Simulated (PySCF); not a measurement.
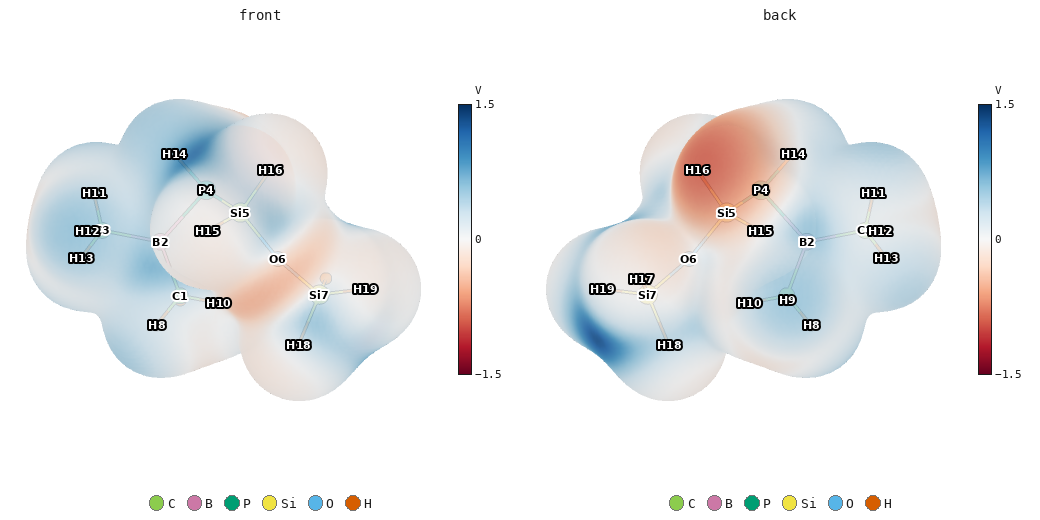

Figure. C₂H₁₂BOPSi₂. The electrostatic potential painted on the density surface at 0.001 e/bohr³, seen from the front and from behind; red is negative and blue positive.

Geometry: GFN2-xTB.

All numbers below come from PBE0/pcSseg-1, SCF density, gas phase, non-relativistic in PySCF 2.14.0.

```xyz
19

C    -1.2089   -0.1909    1.3200
B    -1.4588    0.2924   -0.1616
C    -2.6428    1.2922   -0.4766
P    -0.4366   -0.4406   -1.5502
Si    1.5951    0.3916   -1.1793
O     2.2516   -0.3532    0.0962
Si    2.6390   -1.5309    1.1401
H    -1.3525    0.6056    2.0489
H    -1.9383   -0.9635    1.5691
H    -0.2238   -0.6259    1.4822
H    -3.1533    1.0553   -1.4097
H    -2.2471    2.3023   -0.5977
H    -3.3895    1.3415    0.3139
H    -0.7780    0.4164   -2.5840
H     1.6977    1.8090   -0.8199
H     2.4036    0.0706   -2.3565
H     1.7896   -2.6920    0.8827
H     2.3911   -0.9500    2.4587
H     4.0518   -1.8205    0.9112
```

Question: Where is the surface potential most negative and most positive?

Answer: The most negative region (about −0.9 V) lies over P4, the most positive (about +1.1 V) over Si7.

Timing: the PBE0/pcSseg-1 NMR shielding run behind this (19 atoms in its input) took 93 s (wall time) on one thread of Arm Neoverse N1, with a peak memory of 0.87 GiB. The host was shared with other jobs, which can slow a run.
